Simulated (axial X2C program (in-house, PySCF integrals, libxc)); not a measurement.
# Relativistic diatomic calculation for TiB

TiB, single determinant with Ω = 1/2. Computed at this level: HF, two-component X2C with atomic mean-field Coulomb and Gaunt terms, Ti dyall-cv3z, B dyall-v3z (cores contracted) (axial X2C program (in-house, PySCF integrals, libxc)).

## The input
```
{"zs": [22, 5], "q": 0, "bas": ["dyall-cv3z", "dyall-v3z"], "levels": ["PBE0", "HF", "BLYP"], "cc": true, "r0": 2.21, "thr": -2.0, "nmax": 90, "npts": 10, "nst": 2, "ntry": 6}
```

The line is the task of a batch: nuclear charges, charge, bases, the levels to run, a first guess of the distance and further settings. This report covers HF with spin-orbit coupling. The log is that of the reference distance 2.027 Å.

Hardware: 1 thread of Arm Neoverse V1, 24 GiB of memory available, shared host.

Launched within a batch (the task file carries these settings):
```bash
python <driver script> task.json out
```

## Output
```
two-component X2C + atomic mean field  HF
basis functions 158  fitting functions 918  grid points 5078
iter        total energy     max residual
   1       -877.092874483     1.92e-01
   2       -877.111722229     2.16e-02
   3       -877.117391221     6.37e-02
   4       -877.120102991     1.79e-02
   5       -877.123064104     2.76e-02
   6       -877.124719177     3.32e-02
   7       -877.127528795     2.45e-02
   8       -877.129673687     6.70e-03
   9       -877.131830820     1.81e-02
  10       -877.132361997     1.05e-02
  11       -877.132901331     3.44e-03
  12       -877.133074175     6.25e-03
  13       -877.133149703     2.48e-03
  14       -877.133177605     4.42e-04
  15       -877.133188214     1.11e-03
  16       -877.133193240     5.92e-04
  17       -877.133194730     1.29e-04
  18       -877.133195197     1.34e-04
  19       -877.133195359     9.98e-05
  20       -877.133195429     2.96e-05
  21       -877.133195457     2.24e-05
  22       -877.133195472     2.54e-05
  23       -877.133195484     1.48e-05
  24       -877.133195499     1.94e-05
  25       -877.133195511     1.87e-05
  26       -877.133195517     1.21e-05
  27       -877.133195518     2.57e-06
converged
one-electron -1258.06382950  Coulomb 397.68312268  exact exchange -45.27657031  xc functional 0.00000000  nuclear repulsion 28.71706621  atomic mean-field constant -0.19298459
correlated 15  virtual 259  natural virtual 90  E(MP2) -0.427158039  MP2 remainder -0.028179068
iter   CCSD correlation   residual
   1     -0.417034730   1.50e-01
   2     -0.429322182   8.19e-02
   3     -0.435749509   5.70e-02
   4     -0.439166570   3.83e-02
   5     -0.441770655   2.20e-02
   6     -0.442700677   1.15e-02
   7     -0.443088283   5.44e-03
   8     -0.443067242   2.78e-03
   9     -0.443097858   1.42e-03
  10     -0.443117208   6.96e-04
  11     -0.443117303   3.33e-04
  12     -0.443125245   1.64e-04
  13     -0.443125611   8.42e-05
  14     -0.443127782   4.69e-05
  15     -0.443128702   2.46e-05
  16     -0.443129198   1.41e-05
  17     -0.443129179   7.81e-06
(T) -0.020210671972477275  T1 0.0999  D1 0.2447  max T2 0.088
```

## The points of the curve

```tsv
R (Å)	E (hartree)	dipole (D; origin at the first atom, positive when the second is positive)	highest filled (eV)	lowest empty (eV)
1.764	−877.099210	−2.43	−6.53	0.30
1.845	−877.115245	−2.74	−6.64	0.24
1.905	−877.123534	−2.85	−6.71	0.22
1.966	−877.129349	−2.90	−6.76	0.19
2.027	−877.133196	−2.92	−6.82	0.18
2.098	−877.135699	−2.97	−6.90	0.15
2.169	−877.136494	−3.07	−6.98	0.12
2.260	−877.135554	−3.27	−7.09	0.07
2.372	−877.132172	−3.61	−7.23	0.00
2.534	−877.126615	−3.36	−6.60	−0.04
```

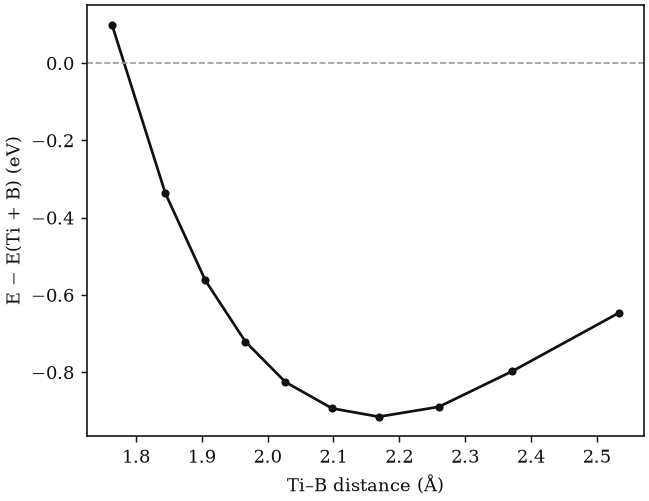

*Energy at 10 bond lengths, for one set of occupations held fixed; the line joins the points.*

A polynomial of degree 6 through 9 points gives rₑ = 2.173 Å, ωₑ = 475.3 cm⁻¹, ωₑxₑ = 2.4 cm⁻¹ and Bₑ = 0.3988 cm⁻¹. The minimum lies 0.92 eV below Ti + B, each computed as one determinant at the same level.

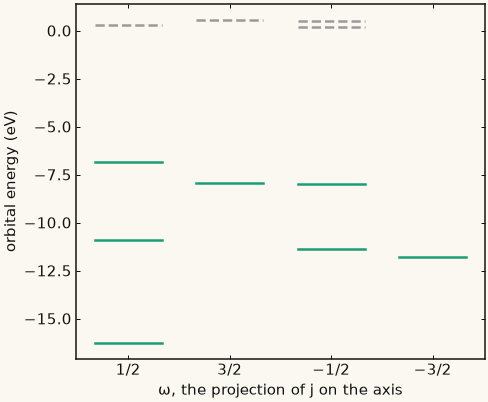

*Orbital energies near the frontier at 2.03 Å, filled (solid) and empty (dashed).*

The highest filled spinor (1/2; 53 % Ti s, 22 % B p) lies at −6.82 eV, the lowest empty one (−1/2; 57 % Ti s, 38 % Ti p) at 0.18 eV.

## Key numbers

| quantity | value |
| --- | --- |
| outcome | converged |
| bond length rₑ | 2.173 Å |
| ωₑ | 475.3 cm⁻¹ |
| energy at the minimum | −877.13651 hartree |
| depth below the fragments | 0.92 eV |
| wall time | 7.4 s |
| peak memory | 0.93 GiB |

## Remarks

Hartree–Fock lacks correlation, so it usually binds too weakly.
